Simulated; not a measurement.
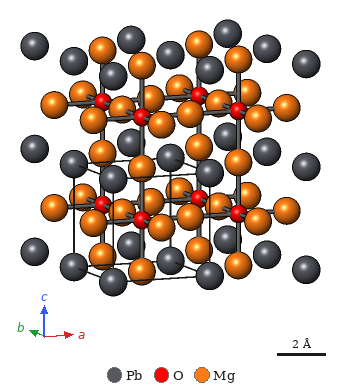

This is the input geometry for a relaxation of solid Mg₃PbO (built on the antiperovskite type). The picture is a ball-and-stick view of the cell of the calculation, repeated 2 × 2 × 2 with one cell outlined, seen slightly off an axis.

Level of theory: DFT, r2SCAN+rVV10, plane waves, PAW.

The input:
```yaml
crystal:
  lattice:
    - [4.3819550562, 0.0, 0.0]
    - [0.0, 4.3819550562, 0.0]
    - [0.0, 0.0, 4.3819550562]
  atoms:
    - { symbol: Pb, position: [0.0, 0.0, 0.0] }
    - { symbol: O, position: [0.5, 0.5, 0.5] }
    - { symbol: Mg, position: [0.5, 0.5, 0.0] }
    - { symbol: Mg, position: [0.5, 0.0, 0.5] }
    - { symbol: Mg, position: [0.0, 0.5, 0.5] }
kpoints:
  mp_grid: { grid: [6, 6, 6] }
hamiltonian:
  xc: r2scan
  dispersion: rvv10
scf:
  occupations: { method: fermi_dirac, width: 0.03 }
relax:
  f_tol: 0.01
  cell: {}
  max_steps: 120
output:
  write_density: true
  write_potential: true
  elf: true
  volumetric_format: npy
```

Launched with:
```bash
dft run input.yaml --threads 2 --pin off --max-ram 29491MiB --backend cpu --events-out ev --progress --plain --runs-dir out
```

Predict the outcome.

Over 2 accepted moves (3 points after the start) the energy falls by 0.7 meV per atom. All forces vanish by symmetry, so only the cell relaxes. Pressure: −0.99 GPa at the start and 0.01 GPa at the end. The SCF was repeated once at an unchanged geometry on a basis and grid sized afresh for the cell, which shifted the energy by less than 0.05 meV per atom at most. The atoms keep their places relative to the cell (all moves are under 0.005 Å). The volume changes by −1.4 %, with a = b = c 4.382 → 4.361 Å (−0.5 %). Some distances before and after: O2–Mg3 2.191 → 2.181 Å. The space group stays Pm-3m (No. 221).

The structure at the end:

```
Pb O Mg
1.0
     4.36145    0.00000    0.00000
     0.00000    4.36145    0.00000
     0.00000    0.00000    4.36145
Pb O Mg
1 1 3
Cartesian
  0.0000 0.0000 0.0000
  2.1807 2.1807 2.1807
  2.1807 2.1807 0.0000
  2.1807 0.0000 2.1807
  0.0000 2.1807 2.1807
```

Time and hardware: the r2SCAN+rVV10 relaxation behind this (5 atoms in its input) took 15 s on 2 threads of AMD EPYC 7R13 (Zen 3), with a peak memory of 0.77 GiB. The host was shared with other jobs. The program was a development build.
